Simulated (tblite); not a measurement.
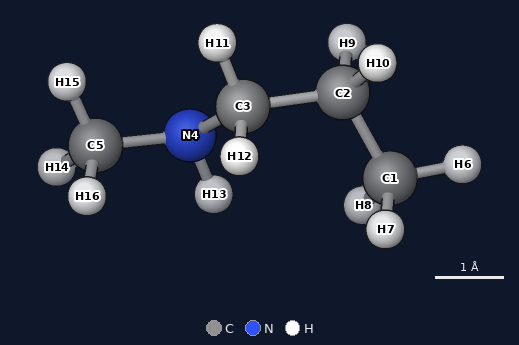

**Figure 1.** The input geometry (ball-and-stick view, seen at a tilt; atoms are numbered from 1 in the order of the input).

**Geometry relaxation, with input and output: C4H11N**

The run: geometry relaxation of C4H11N. Method and program: GFN2-xTB geometry optimisation, gas phase (tblite 0.8.0).

Input
```
{"job": {"xc": "GFN2-xTB", "basis": "xTB", "kind": "relax"}, "charge": 0, "multiplicity": 1}
C     -2.006500    -0.400900    -0.525100
C     -1.307000     0.543900     0.430400
C      0.202400     0.697100     0.154100
N      0.923500    -0.540400     0.359000
C      2.349100    -0.368300     0.137100
H     -3.096100    -0.396900    -0.324500
H     -1.864800    -0.078800    -1.565200
H     -1.654900    -1.423300    -0.417000
H     -1.445000     0.182300     1.468800
H     -1.779000     1.526000     0.381700
H      0.583700     1.474200     0.817600
H      0.325900     1.046700    -0.878300
H      0.566600    -1.265600    -0.252700
H      2.876000    -1.313500     0.301800
H      2.772000     0.383200     0.816300
H      2.546400    -0.056700    -0.889500
```

The first line tells a small driver script what to run in tblite; the rest is the geometry in Å.

Hardware: 1 CPU thread, shared host.

Command:
```bash
OMP_NUM_THREADS=1 python <driver script> task.json out
```

Output
```
step      E/eV     max force
  0    -464.80867    0.813
  1    -464.84084    0.331
  2    -464.84989    0.233
  3    -464.85672    0.142
  4    -464.85870    0.134
  5    -464.86026    0.117
  6    -464.86129    0.121
  7    -464.86228    0.093
  8    -464.86295    0.057
  9    -464.86334    0.042
 10    -464.86356    0.046
 11    -464.86376    0.043
 12    -464.86397    0.037
 13    -464.86397    0.037
 14    -464.86407    0.028
 15    -464.86420    0.022
 16    -464.86426    0.023
 17    -464.86446    0.033
 18    -464.86461    0.030
 19    -464.86477    0.036
 20    -464.86492    0.041
 21    -464.86510    0.039
 22    -464.86526    0.036
 23    -464.86540    0.025
 24    -464.86551    0.024
 25    -464.86561    0.028
 26    -464.86569    0.022
 27    -464.86573    0.015
 28    -464.86576    0.012
 29    -464.86578    0.011
 30    -464.86580    0.012
 31    -464.86582    0.013
 32    -464.86585    0.016
 33    -464.86588    0.015
 34    -464.86591    0.021
 35    -464.86594    0.022
 36    -464.86597    0.015
 37    -464.86600    0.013
 38    -464.86603    0.016
 39    -464.86607    0.023
 40    -464.86613    0.024
 41    -464.86618    0.018
 42    -464.86623    0.017
 43    -464.86629    0.021
 44    -464.86636    0.029
 45    -464.86642    0.025
 46    -464.86647    0.024
 47    -464.86652    0.020
 48    -464.86656    0.019
 49    -464.86660    0.020
 50    -464.86663    0.015
 51    -464.86665    0.013
 52    -464.86668    0.019
 53    -464.86670    0.019
 54    -464.86672    0.015
 55    -464.86673    0.012
 56    -464.86675    0.011
 57    -464.86676    0.010
 58    -464.86678    0.008
 59    -464.86679    0.011
 60    -464.86680    0.014
 61    -464.86683    0.013
 62    -464.86685    0.014
 63    -464.86688    0.013
 64    -464.86691    0.012
 65    -464.86693    0.011
 66    -464.86695    0.010
 67    -464.86696    0.009
 68    -464.86698    0.008
 69    -464.86699    0.007
 70    -464.86700    0.006
 71    -464.86700    0.006
 72    -464.86701    0.006
 73    -464.86701    0.008
 74    -464.86703    0.011
 75    -464.86704    0.010
 76    -464.86704    0.006
 77    -464.86705    0.004
 78    -464.86705    0.004
 79    -464.86705    0.004
```

Trajectory as extended XYZ (Å, eV, eV/Å), 12 frames, from step=0 to step=79
```
16
Properties=species:S:1:pos:R:3:forces:R:3 step=0 energy=-464.80867
C    -2.0065   -0.4009   -0.5251   -0.7080   0.0450  -0.3140
C    -1.3070    0.5439    0.4304    0.2500  -0.1590   0.6990
C     0.2024    0.6971    0.1541   -0.7730  -0.1350  -0.1810
N     0.9235   -0.5404    0.3590    0.3760   0.1740   0.7000
C     2.3491   -0.3683    0.1371    0.0180  -0.2640   0.0140
H    -3.0961   -0.3969   -0.3245    0.5590  -0.0330  -0.1020
H    -1.8648   -0.0788   -1.5652    0.0100  -0.1160   0.2580
H    -1.6549   -1.4233   -0.4170    0.0270   0.0300  -0.0030
H    -1.4450    0.1823    1.4688    0.1480   0.0790  -0.4450
H    -1.7790    1.5260    0.3817    0.0790   0.0690  -0.1070
H     0.5837    1.4742    0.8176    0.2210  -0.1210   0.1080
H     0.3259    1.0467   -0.8783    0.0210   0.2490  -0.2680
H     0.5666   -1.2656   -0.2527   -0.0010   0.0550  -0.0500
H     2.8760   -1.3135    0.3018   -0.1790   0.0960   0.0730
H     2.7720    0.3832    0.8163   -0.2910  -0.1770  -0.0960
H     2.5464   -0.0567   -0.8895    0.2440   0.2090  -0.2860
16
Properties=species:S:1:pos:R:3:forces:R:3 step=7 energy=-464.86228
C    -2.0185   -0.4006   -0.5277   -0.0080  -0.0040  -0.0110
C    -1.3048    0.5385    0.4393   -0.0230  -0.0200   0.0120
C     0.1869    0.6960    0.1451   -0.0480   0.0210   0.0030
N     0.9308   -0.5260    0.3812   -0.0090  -0.0410  -0.0030
C     2.3459   -0.3702    0.1244    0.0250   0.0110   0.0150
H    -3.0896   -0.4016   -0.3292    0.0600   0.0000  -0.0120
H    -1.8615   -0.0817   -1.5574   -0.0060  -0.0080   0.0190
H    -1.6555   -1.4204   -0.4193   -0.0120   0.0160  -0.0050
H    -1.4282    0.1710    1.4597    0.0300   0.0030  -0.0260
H    -1.7648    1.5281    0.3754    0.0140  -0.0220   0.0260
H     0.5994    1.4522    0.8188    0.0210   0.0580   0.0130
H     0.3156    1.0626   -0.8890   -0.0020   0.0410  -0.0490
H     0.5698   -1.2541   -0.2263   -0.0550  -0.0740   0.0120
H     2.8513   -1.3170    0.3084   -0.0260  -0.0040  -0.0120
H     2.7451    0.3736    0.8136    0.0210   0.0230   0.0170
H     2.5705   -0.0412   -0.9029    0.0180   0.0010   0.0020
16
Properties=species:S:1:pos:R:3:forces:R:3 step=14 energy=-464.86407
C    -2.0163   -0.4009   -0.5286   -0.0010  -0.0010  -0.0030
C    -1.3036    0.5369    0.4393    0.0060   0.0050   0.0030
C     0.1857    0.6995    0.1411    0.0050   0.0060  -0.0090
N     0.9281   -0.5244    0.3777    0.0080   0.0170  -0.0060
C     2.3445   -0.3691    0.1246    0.0020  -0.0090   0.0000
H    -3.0855   -0.4021   -0.3308   -0.0110   0.0050   0.0040
H    -1.8607   -0.0821   -1.5574    0.0100   0.0040  -0.0100
H    -1.6562   -1.4209   -0.4208    0.0110  -0.0070  -0.0040
H    -1.4193    0.1661    1.4583    0.0120  -0.0120   0.0020
H    -1.7637    1.5256    0.3818   -0.0210  -0.0010   0.0180
H     0.6016    1.4564    0.8154   -0.0080   0.0070  -0.0190
H     0.3119    1.0712   -0.8936    0.0000  -0.0060  -0.0030
H     0.5607   -1.2638   -0.2147    0.0010   0.0190   0.0150
H     2.8437   -1.3190    0.3073    0.0060  -0.0030   0.0020
H     2.7444    0.3744    0.8159   -0.0060  -0.0200   0.0010
H     2.5771   -0.0391   -0.9012   -0.0120  -0.0050   0.0090
16
Properties=species:S:1:pos:R:3:forces:R:3 step=21 energy=-464.86510
C    -2.0143   -0.3997   -0.5302    0.0010  -0.0020  -0.0060
C    -1.3027    0.5359    0.4403    0.0160   0.0020   0.0120
C     0.1849    0.7065    0.1351    0.0070  -0.0090  -0.0010
N     0.9265   -0.5173    0.3826    0.0140   0.0220  -0.0200
C     2.3442   -0.3723    0.1272   -0.0080   0.0050   0.0030
H    -3.0835   -0.4006   -0.3325   -0.0100  -0.0060  -0.0040
H    -1.8564   -0.0799   -1.5583   -0.0020   0.0160  -0.0130
H    -1.6528   -1.4192   -0.4251    0.0020  -0.0180   0.0020
H    -1.4064    0.1543    1.4566    0.0050  -0.0140   0.0070
H    -1.7756    1.5192    0.3982    0.0130   0.0120  -0.0020
H     0.5985    1.4716    0.8014    0.0020  -0.0080  -0.0150
H     0.3098    1.0683   -0.9037   -0.0120  -0.0120   0.0150
H     0.5553   -1.2574   -0.2062   -0.0010   0.0000   0.0160
H     2.8427   -1.3241    0.3069   -0.0380   0.0080  -0.0030
H     2.7485    0.3657    0.8216    0.0040   0.0020  -0.0170
H     2.5737   -0.0421   -0.8995    0.0050   0.0020   0.0270
16
Properties=species:S:1:pos:R:3:forces:R:3 step=28 energy=-464.86576
C    -2.0125   -0.3991   -0.5323    0.0000   0.0060   0.0040
C    -1.3012    0.5332    0.4429    0.0080   0.0030   0.0020
C     0.1836    0.7105    0.1305    0.0060  -0.0030  -0.0020
N     0.9260   -0.5093    0.3856    0.0030  -0.0020  -0.0020
C     2.3430   -0.3719    0.1292    0.0000   0.0020   0.0000
H    -3.0821   -0.4018   -0.3361   -0.0030  -0.0020   0.0000
H    -1.8541   -0.0738   -1.5591   -0.0010   0.0030   0.0030
H    -1.6510   -1.4196   -0.4300    0.0000   0.0040  -0.0100
H    -1.3954    0.1416    1.4566   -0.0080   0.0030  -0.0020
H    -1.7766    1.5158    0.4104   -0.0020  -0.0020   0.0020
H     0.5992    1.4818    0.7878   -0.0040   0.0000  -0.0020
H     0.3027    1.0638   -0.9114   -0.0080  -0.0030  -0.0010
H     0.5515   -1.2545   -0.1940    0.0020  -0.0100   0.0060
H     2.8296   -1.3294    0.3072    0.0050   0.0080  -0.0010
H     2.7541    0.3626    0.8229    0.0030  -0.0020   0.0020
H     2.5757   -0.0411   -0.8960    0.0010  -0.0050   0.0000
16
Properties=species:S:1:pos:R:3:forces:R:3 step=35 energy=-464.86594
C    -2.0134   -0.3967   -0.5333    0.0000   0.0030   0.0010
C    -1.3016    0.5322    0.4448    0.0010  -0.0010  -0.0030
C     0.1825    0.7092    0.1285    0.0000  -0.0010   0.0020
N     0.9280   -0.5079    0.3867   -0.0070  -0.0090   0.0190
C     2.3447   -0.3712    0.1297   -0.0010  -0.0010   0.0010
H    -3.0829   -0.4027   -0.3361    0.0000   0.0000  -0.0010
H    -1.8557   -0.0661   -1.5585   -0.0090   0.0060   0.0010
H    -1.6498   -1.4172   -0.4384   -0.0010   0.0050   0.0000
H    -1.3965    0.1391    1.4579    0.0030  -0.0020  -0.0050
H    -1.7763    1.5154    0.4152    0.0000  -0.0070  -0.0020
H     0.5985    1.4841    0.7812    0.0020  -0.0010  -0.0020
H     0.2954    1.0589   -0.9153    0.0070  -0.0060  -0.0020
H     0.5534   -1.2599   -0.1839    0.0010   0.0060  -0.0030
H     2.8315   -1.3282    0.3080    0.0040  -0.0060   0.0030
H     2.7570    0.3624    0.8236    0.0000   0.0090  -0.0030
H     2.5775   -0.0425   -0.8957    0.0010   0.0060  -0.0070
16
Properties=species:S:1:pos:R:3:forces:R:3 step=43 energy=-464.86629
C    -2.0179   -0.3901   -0.5371    0.0030  -0.0030  -0.0040
C    -1.3012    0.5288    0.4464   -0.0060  -0.0010  -0.0020
C     0.1828    0.7033    0.1266   -0.0110   0.0070  -0.0030
N     0.9326   -0.5086    0.3981   -0.0180  -0.0060   0.0100
C     2.3477   -0.3695    0.1328   -0.0050   0.0050   0.0020
H    -3.0863   -0.4046   -0.3335    0.0090   0.0010   0.0120
H    -1.8703   -0.0433   -1.5584   -0.0040  -0.0040  -0.0070
H    -1.6474   -1.4092   -0.4584   -0.0050  -0.0060  -0.0100
H    -1.3950    0.1294    1.4570    0.0060  -0.0030   0.0010
H    -1.7758    1.5121    0.4232    0.0140   0.0060   0.0060
H     0.5990    1.4880    0.7672    0.0000  -0.0020   0.0000
H     0.2925    1.0369   -0.9225    0.0110   0.0120  -0.0040
H     0.5578   -1.2661   -0.1649    0.0010  -0.0090   0.0010
H     2.8383   -1.3242    0.3129    0.0050  -0.0020   0.0060
H     2.7611    0.3697    0.8196    0.0040   0.0080   0.0100
H     2.5744   -0.0439   -0.8948   -0.0030  -0.0020  -0.0180
16
Properties=species:S:1:pos:R:3:forces:R:3 step=50 energy=-464.86663
C    -2.0219   -0.3845   -0.5422   -0.0030  -0.0010  -0.0010
C    -1.2996    0.5254    0.4456   -0.0030  -0.0030  -0.0020
C     0.1835    0.6983    0.1234   -0.0010   0.0080   0.0020
N     0.9346   -0.5094    0.4095    0.0010   0.0050  -0.0140
C     2.3481   -0.3667    0.1363    0.0060  -0.0030   0.0000
H    -3.0872   -0.4061   -0.3248   -0.0020   0.0000   0.0000
H    -1.8877   -0.0250   -1.5610   -0.0060   0.0010   0.0010
H    -1.6475   -1.4038   -0.4824    0.0040   0.0050   0.0020
H    -1.3902    0.1185    1.4535    0.0050  -0.0040  -0.0010
H    -1.7699    1.5110    0.4333   -0.0020  -0.0050  -0.0050
H     0.5987    1.4898    0.7559    0.0050   0.0050   0.0100
H     0.2956    1.0223   -0.9287    0.0000   0.0010   0.0000
H     0.5621   -1.2743   -0.1454   -0.0070  -0.0060   0.0060
H     2.8443   -1.3175    0.3209    0.0040  -0.0070   0.0040
H     2.7625    0.3789    0.8160   -0.0030   0.0070   0.0000
H     2.5667   -0.0480   -0.8956    0.0030  -0.0040  -0.0010
16
Properties=species:S:1:pos:R:3:forces:R:3 step=57 energy=-464.86676
C    -2.0239   -0.3826   -0.5443    0.0000  -0.0010  -0.0010
C    -1.2986    0.5240    0.4444   -0.0020  -0.0010  -0.0020
C     0.1843    0.6984    0.1223    0.0000  -0.0020   0.0010
N     0.9357   -0.5087    0.4111    0.0060   0.0050  -0.0070
C     2.3491   -0.3667    0.1368    0.0010  -0.0010  -0.0010
H    -3.0880   -0.4072   -0.3207    0.0030  -0.0040   0.0010
H    -1.8972   -0.0181   -1.5623    0.0010   0.0010   0.0040
H    -1.6463   -1.4011   -0.4908   -0.0010   0.0010  -0.0030
H    -1.3862    0.1128    1.4510   -0.0030   0.0040  -0.0020
H    -1.7696    1.5090    0.4352   -0.0020   0.0000   0.0050
H     0.5991    1.4902    0.7553   -0.0030   0.0000  -0.0020
H     0.2971    1.0216   -0.9302    0.0010  -0.0020   0.0050
H     0.5609   -1.2780   -0.1363    0.0030   0.0060  -0.0020
H     2.8472   -1.3158    0.3267   -0.0040   0.0030   0.0040
H     2.7611    0.3840    0.8129    0.0020  -0.0020  -0.0070
H     2.5678   -0.0529   -0.8970    0.0000  -0.0070   0.0060
16
Properties=species:S:1:pos:R:3:forces:R:3 step=64 energy=-464.86691
C    -2.0267   -0.3793   -0.5477    0.0020   0.0010   0.0010
C    -1.2985    0.5212    0.4442    0.0030   0.0010   0.0070
C     0.1841    0.6986    0.1208    0.0050  -0.0020   0.0000
N     0.9384   -0.5053    0.4151    0.0030  -0.0030   0.0050
C     2.3516   -0.3670    0.1382   -0.0030  -0.0010   0.0000
H    -3.0884   -0.4137   -0.3144   -0.0020   0.0020  -0.0020
H    -1.9113   -0.0022   -1.5622   -0.0010   0.0010  -0.0050
H    -1.6433   -1.3961   -0.5101    0.0090  -0.0020   0.0000
H    -1.3837    0.1048    1.4485    0.0020  -0.0090   0.0080
H    -1.7712    1.5055    0.4444    0.0010   0.0060  -0.0080
H     0.5966    1.4941    0.7504   -0.0010   0.0030   0.0020
H     0.2977    1.0169   -0.9326   -0.0090   0.0050  -0.0050
H     0.5621   -1.2786   -0.1251    0.0030   0.0010  -0.0050
H     2.8483   -1.3143    0.3415   -0.0020   0.0060   0.0030
H     2.7651    0.3926    0.8031   -0.0040  -0.0040  -0.0030
H     2.5716   -0.0683   -0.8997   -0.0070  -0.0060   0.0020
16
Properties=species:S:1:pos:R:3:forces:R:3 step=71 energy=-464.86700
C    -2.0267   -0.3780   -0.5488    0.0010   0.0000  -0.0010
C    -1.2984    0.5203    0.4451    0.0010   0.0020   0.0010
C     0.1840    0.6991    0.1213    0.0010   0.0000  -0.0010
N     0.9388   -0.5043    0.4162   -0.0010  -0.0030   0.0010
C     2.3520   -0.3679    0.1387   -0.0010   0.0000   0.0000
H    -3.0875   -0.4171   -0.3120    0.0000  -0.0030   0.0010
H    -1.9172    0.0041   -1.5622    0.0050   0.0030  -0.0020
H    -1.6387   -1.3934   -0.5177    0.0030  -0.0010   0.0010
H    -1.3827    0.1010    1.4485   -0.0010   0.0010   0.0010
H    -1.7708    1.5047    0.4458   -0.0020   0.0020   0.0040
H     0.5954    1.4956    0.7505    0.0020  -0.0020   0.0010
H     0.2953    1.0178   -0.9323    0.0010  -0.0010  -0.0030
H     0.5634   -1.2777   -0.1246   -0.0050  -0.0020   0.0000
H     2.8485   -1.3132    0.3509    0.0000   0.0000   0.0000
H     2.7656    0.3971    0.7970   -0.0030   0.0040  -0.0010
H     2.5714   -0.0791   -0.9019    0.0000   0.0000  -0.0010
16
Properties=species:S:1:pos:R:3:forces:R:3 step=79 energy=-464.86705
C    -2.0252   -0.3769   -0.5495    0.0000   0.0000   0.0000
C    -1.2983    0.5207    0.4462    0.0000   0.0000   0.0000
C     0.1839    0.6990    0.1213   -0.0010   0.0010   0.0010
N     0.9376   -0.5050    0.4162   -0.0020  -0.0010   0.0020
C     2.3506   -0.3685    0.1384    0.0000   0.0000   0.0000
H    -3.0854   -0.4209   -0.3115   -0.0010   0.0000  -0.0020
H    -1.9174    0.0089   -1.5617    0.0000   0.0000   0.0010
H    -1.6333   -1.3909   -0.5217    0.0010   0.0000   0.0000
H    -1.3824    0.0996    1.4490    0.0010   0.0010   0.0000
H    -1.7713    1.5049    0.4489    0.0010  -0.0010   0.0000
H     0.5969    1.4949    0.7502    0.0000   0.0010  -0.0010
H     0.2945    1.0171   -0.9327    0.0010   0.0010   0.0020
H     0.5613   -1.2784   -0.1241    0.0000  -0.0010   0.0010
H     2.8486   -1.3115    0.3570    0.0000  -0.0020   0.0000
H     2.7622    0.4016    0.7919    0.0000   0.0020   0.0010
H     2.5703   -0.0857   -0.9037    0.0000   0.0000  -0.0040
```

Results in brief

| quantity | value |
| --- | --- |
| outcome | converged |
| total energy | −464.8671 eV |
| peak memory | 0.18 GiB |

The GFN2-xTB geometry optimisation behind this (16 atoms in its input) needed 0.3 s of wall time on one thread of AMD EPYC 7B13. The machine was shared with other jobs.
